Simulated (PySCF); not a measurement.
```xyz
2

H     0.0000    0.0000   -0.9210
O     0.0000    0.0000    0.0580
```

Theory: PySCF, PBE0/pcseg-1, non-relativistic, at a bond length of 0.979 Å.

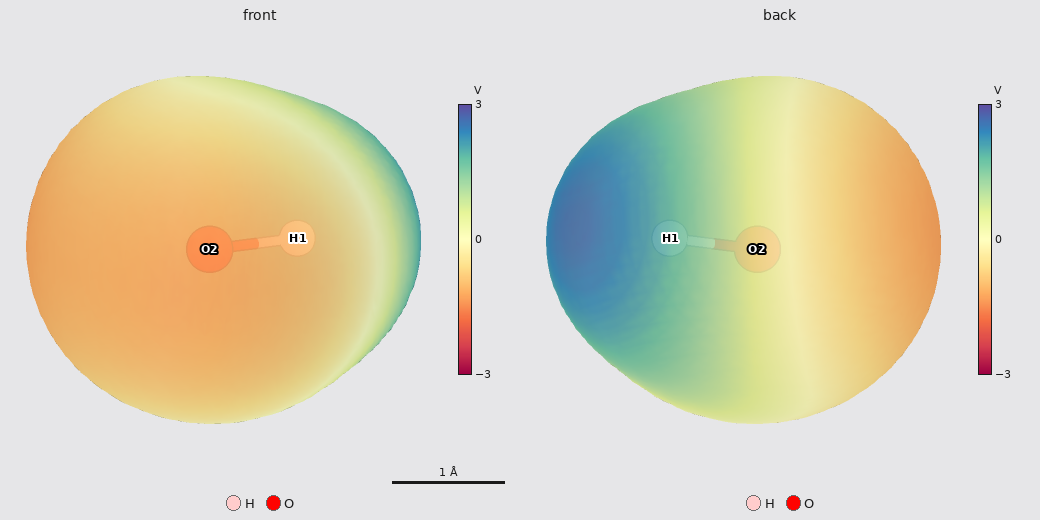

OH (doublet). The electrostatic potential painted on the density surface at 0.002 e/bohr³, seen from the front and from behind; red is negative and blue positive.

Which sites attract a positive test charge, and which a negative one?

Answer. A positive charge is drawn to the negative regions and a negative charge to the positive ones. The most negative region (about −1.3 V) lies over O2, the most positive (about +2.6 V) over H1. O2 is a likely acceptor of a hydrogen bond.
